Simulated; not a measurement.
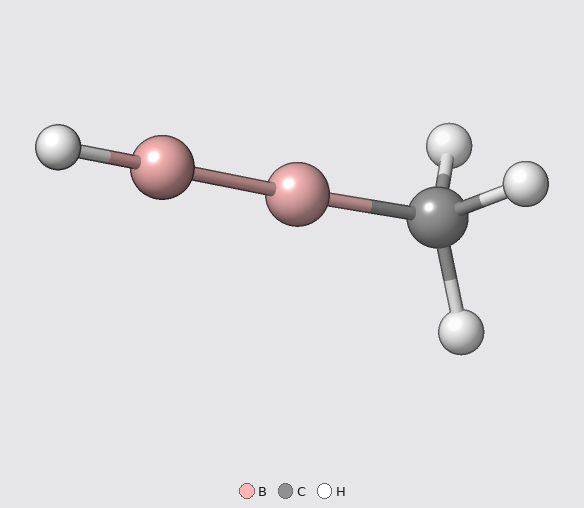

(Drawn from a calculation with the program.)

Ball-and-stick drawing of a structure. Every bond is drawn as one stick, whatever its order.

Description:

It has 7 atoms: 1 carbon, 4 hydrogen and 2 boron (CH4B2). Coordination: 2 B linear; 1 C tetrahedral.

Time and hardware: a run of the PBE0-D4/def2-TZVP calculation behind this (7 atoms in its input) took 37 s on 2 threads of Intel Xeon Platinum 8259CL. The host was shared, so the time is rough. The program was a development build.
